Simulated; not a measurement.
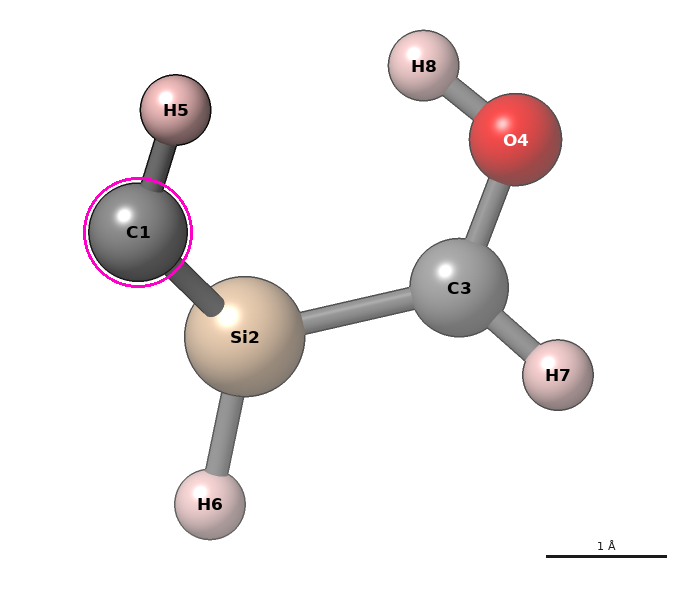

Orthographic view. Depth is shown by fading: the farther an atom, the more it takes the colour of the background. The computed structure is the end point of a PBE-D4/def2-SVP optimisation. No frequency run is at hand to confirm it as a minimum.

**Which atoms are bonded to the circled atom?**

The circled atom is C1; it is bonded to Si2, H5.

**Of C1 and Si2, which is nearer the viewer?**

C1; the bond to Si2 points away from the viewer, so it looks shorter than its 1.74 Å.

**What is the shortest path along bonds from the circled atom to H7?**

C1–Si2–C3–H7, 3 bonds; through space the two are 3.89 Å apart.

Cost: the run behind this (8 atoms in its input) took 21 s on 2 threads of Arm Neoverse V2. The host was shared, so the time is rough. The program was a development build.
